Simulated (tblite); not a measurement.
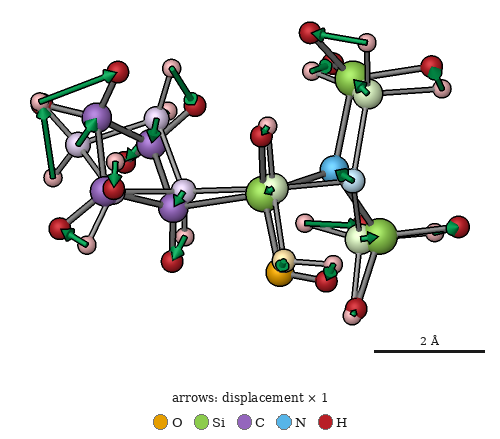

A relaxation of C$_{4}$H$_{15}$NOSi$_{3}$. The starting structure is drawn faded, the final one solid; green arrows show the displacements, at their true length. The two geometries are superimposed by the best rigid fit.

The picture is a ball-and-stick view, seen at a tilt.

All numbers below come from GFN2-xTB geometry optimisation, gas phase (tblite). 

> Atoms of which element are displaced furthest, and by how much?

Hydrogen: up to 1.70 Å, against 0.77 Å for carbon.

> Describe the change and its energy.

The atom that moves furthest after the best rigid fit is an H atom (1.70 Å). Largest moves by element: H 1.70 Å, C 0.77 Å, N 0.51 Å, Si 0.43 Å, O 0.38 Å. Among the contacts that change: N–Si 1.674 → 1.748 Å, C–Si 1.924 → 1.891 Å, H–O 0.981 → 0.953 Å, C–C 1.560 → 1.533 Å. Among the angles between lasting bonds that change: Si–N–Si 111.8° → 121.4°, O–Si–C 112.7° → 104.5°, Si–N–Si 113.4° → 121.1°. Among other motions, torsion angles change about C–C by about 45°, C–C by about 45°, C–C by about 45°. After 170 geometry steps the energy has fallen by 17.9 kcal/mol.

Run time: the GFN2-xTB geometry optimisation behind this (24 atoms in its input) took 3.6 s of wall time on one thread of Arm Neoverse N1, with a peak memory of 0.19 GiB. The host was shared, so the time is rough.
